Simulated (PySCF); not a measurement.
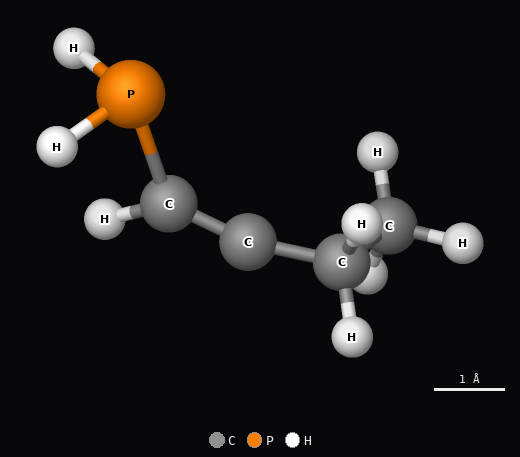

*The structure as given in the input (ball-and-stick view, seen at a tilt).*

# C4H8P (charge +1): NMR shielding calculation

C4H8P, charge +1, computed with GIAO PBE0/pcSseg-1 NMR shielding, non-relativistic, gas phase (PySCF 2.14.0).

The geometry comes from this level: GFN2-xTB, normal-mode sample at 300 K. It belongs to a series of runs on one base structure; here: normal-mode sample 0 at 300 K. Figures and captions count atoms from 1; the log counts them from 0 in places.

**Input**
```
{"job": {"kind": "nmr", "xc": "PBE0", "basis": "pcSseg-1"}, "charge": 1, "multiplicity": 1}
C     -1.994111    -0.628214     0.015393
C     -1.196270     0.605091    -0.310655
C      0.149955     0.327913    -0.471126
C      1.380402     0.029270    -0.317191
P      2.512797     0.256228     1.209192
H     -1.618458    -1.192618     0.867566
H     -3.005434    -0.167706     0.196647
H     -2.082213    -1.221316    -0.962449
H     -1.569921     1.175156    -1.181971
H     -1.103158     1.353092     0.571548
H      2.041281    -0.606361    -0.998872
H      3.435922     0.825774     0.333042
H      3.201603    -1.070246     1.234756
```

The first line tells a small driver script what to run in PySCF; the rest is the geometry in Å.

Hardware: 1 CPU thread, shared host.

Launched with:
```bash
OMP_NUM_THREADS=1 python <driver script> task.json out
```

**What the program printed**
```
coarse grid: 10928 points
cycle   1  E = -497.7825030887  dE =  6.252e-01  |g| = 3.109e-01  |ddm| = 3.279e+00
cycle   2  E = -497.7599699658  dE =  2.253e-02  |g| = 4.409e-01  |ddm| = 9.420e-01
cycle   3  E = -497.8049245851  dE = -4.495e-02  |g| = 1.299e-01  |ddm| = 4.571e-01
cycle   4  E = -497.8092866595  dE = -4.362e-03  |g| = 3.878e-02  |ddm| = 1.698e-01
cycle   5  E = -497.8096755264  dE = -3.889e-04  |g| = 9.277e-03  |ddm| = 3.572e-02
cycle   6  E = -497.8096955942  dE = -2.007e-05  |g| = 2.979e-03  |ddm| = 1.283e-02
cycle   7  E = -497.8096981563  dE = -2.562e-06  |g| = 4.712e-04  |ddm| = 5.996e-03
final grid: 99736 points
cycle   8  E = -497.8407012192  dE = -1.618e-05  |g| = 5.534e-03  |ddm| = 2.528e-02
cycle   9  E = -497.8406947460  dE =  6.473e-06  |g| = 7.185e-03  |ddm| = 1.416e-02
cycle  10  E = -497.8407091598  dE = -1.441e-05  |g| = 1.771e-03  |ddm| = 9.191e-03
cycle  11  E = -497.8407099863  dE = -8.265e-07  |g| = 1.433e-04  |ddm| = 1.529e-03
cycle  12  E = -497.8407099906  dE = -4.309e-09  |g| = 5.800e-05  |ddm| = 2.792e-04
cycle  13  E = -497.8407099915  dE = -8.766e-10  |g| = 2.212e-05  |ddm| = 1.126e-04
```

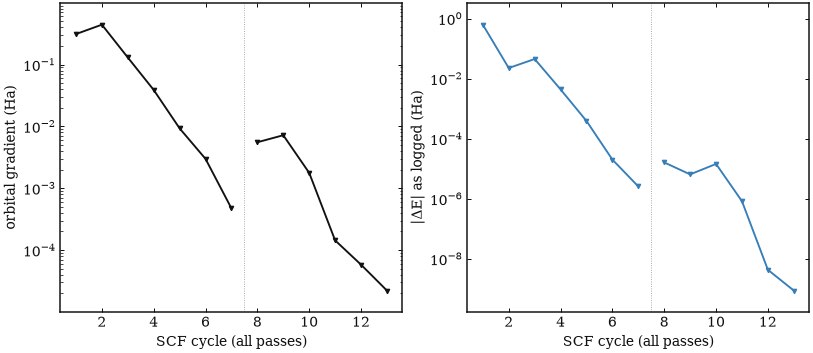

*Convergence of the self-consistent field: orbital gradient and size of the energy change against the SCF cycle. The dotted line marks the change from a coarse to the final integration grid.*

The first 7 cycles use a coarse grid, the final grid takes over at cycle 8, and the field converges after 13 cycles in all.

```
converged SCF energy = -497.8407099915

GIAO shielding tensors (ppm)
atom      isotropic    diamagn.    paramagn.     s11        s22        s33       span
  0 C      168.376     246.542     -78.166    156.789    170.721    177.616     20.827
  1 C      144.597     256.623    -112.027    120.246    151.819    161.725     41.479
  2 C      -96.166     269.203    -365.369   -267.803    -74.350     53.654    321.458
  3 C      122.040     276.440    -154.400     15.319    142.357    208.443    193.124
  4 P      356.559     962.770    -606.212    132.887    371.740    565.048    432.161
  5 H       29.255      28.865       0.391     25.310     28.062     34.394      9.083
  6 H       28.411      25.554       2.857     23.624     26.053     35.557     11.934
  7 H       27.905      26.843       1.063     23.979     26.025     33.712      9.733
  8 H       26.866      27.438      -0.572     22.679     25.573     32.346      9.667
  9 H       26.312      28.016      -1.705     22.435     24.963     31.538      9.103
 10 H       23.526      29.503      -5.978     17.797     25.303     27.478      9.681
 11 H       26.074      26.195      -0.121     21.609     24.556     32.058     10.449
 12 H       24.809      25.387      -0.578     20.409     23.080     30.937     10.528
```

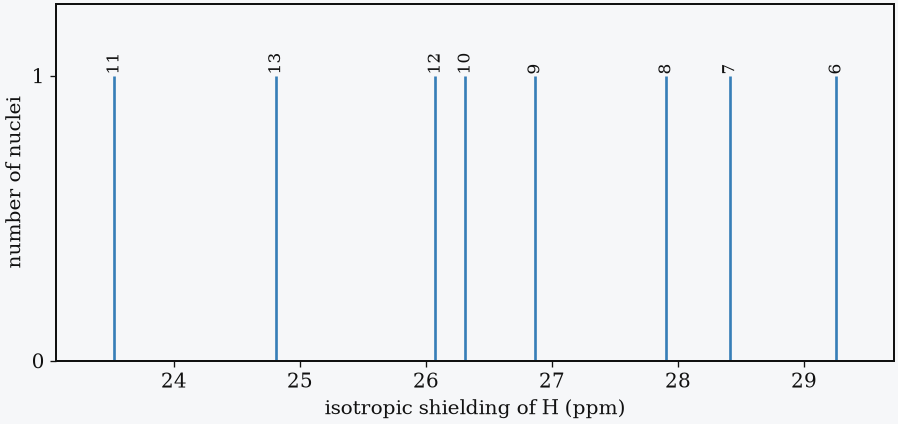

*Isotropic shieldings of the hydrogen nuclei in this fixed geometry, labelled by atom number; shielding grows to the right, so chemical shift grows to the left.*

The least shielded is H11 (23.5 ppm), the most shielded H6 (29.3 ppm).

**Summary**

```csv
quantity,value
outcome,converged
total energy,−497.840710 hartree
HOMO,−12.71 eV
LUMO,−8.64 eV
"isotropic shielding, C",−96.2 to 168.4 ppm
"isotropic shielding, P",356.6 ppm
"isotropic shielding, H",23.5 to 29.3 ppm
wall time,31 s
peak memory,0.62 GiB
```
